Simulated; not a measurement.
In doubt: masses and optical values from hybrid runs of this build are listed as unsure (in some of the runs), which bears on the screening that GW takes from such a start.

The crystal is Te2Pt (1T monolayer).

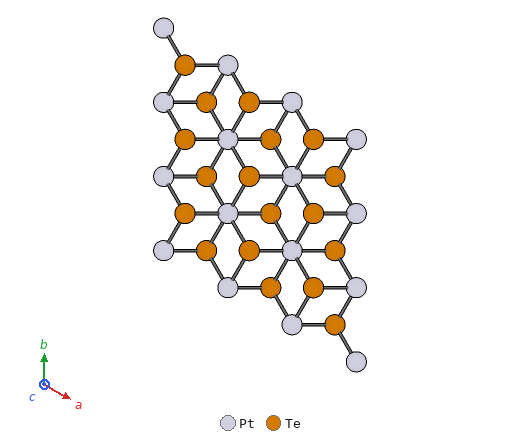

The structure (platinum light grey, tellurium orange). 3×3×1 cells are drawn. Some periodic images of atoms are drawn too.

The cell holds 3 atoms: 1 Pt and 2 Te. Cell: a = 4.027 Å, b = 4.027 Å, c = 28.700 Å, α = 90.0°, β = 90.0°, γ = 120.0°. Vacuum lies along c.

```xyz
3
Lattice="4.0267 0.0000 0.0000 -2.0134 3.4872 0.0000 0.0000 0.0000 28.7000" Properties=species:S:1:pos:R:3
Pt    0.0000    0.0000   14.3500
Te    0.0000    2.3248   15.7369
Te    2.0134    1.1624   12.9631
```

The structure was relaxed with PBE. The runs that relaxed it are not among those shown. Spin-orbit coupling is left out unless a run names it.

Gaps computed with an electronic-structure code without a self-energy: HSE06 1.20 eV and PBE0 1.71 eV.

Q: What gap should G0W0 on HSE06 give (6×6×1 mesh, 363 empty bands, screening to 54 eV, PAW set soft_1 files)?

About 1.86 eV: on its mesh the run moves the gap from 1.40 eV by +0.46 eV. Among the scalar-relativistic levels given, PBE0 is nearest (−0.15 eV). Bands and cutoff are finite, so the gap is not at the basis limit. The miss can reach some tenths of an eV and take either sign; the mesh is an error of its own. The mesh in the plane is coarse for a sheet; gap and any exciton binding can still move on denser ones. The runs have no spin polarisation. For a closed low-spin shell that is the natural state; where a d or f shell is open it is a constraint, and the gap is then not the crystal's own. With d states at the gap, one-shot GW leans hard on its start. The many-body steps are scalar-relativistic: spin-orbit coupling is not in them.

Measured cost of the runs behind these results (Te2Pt, 3 atoms, cutoff 420 eV), all on 4 threads of Arm Neoverse V1, shared host:

| run | level | k-mesh | empty bands | screening cutoff | frequencies | wall time |
| --- | --- | --- | --- | --- | --- | --- |
| SCF and bands | HSE06 | 3×3×1 | – | – | – | 56 s |
| G0W0 | HSE06 | 6×6×1 | 363 | 54 eV | contour deformation | 8.4 min |
| SCF and bands | PBE0 | 3×3×1 | – | – | – | 62 s |

[Paths, hosts, dates, memory and timing lines, banners, echoed tables and standing remarks are left out of the program output.]

[Logs are printed without paths, hosts, clocks, repeated set-up lines and the standing remarks that a program may print on its own settings, such as how far it seeks lower states.]

[Runs of the session that timed out or met a known fault of the program may be left out.]

[Cells called generated may have been cut or substituted from an entry of the Crystallography Open Database or the Materials Project.]

[Hosts, paths, dates, database ids (printed as entryN), source tags and the programs' standing remarks are cut or masked in the printed files.]
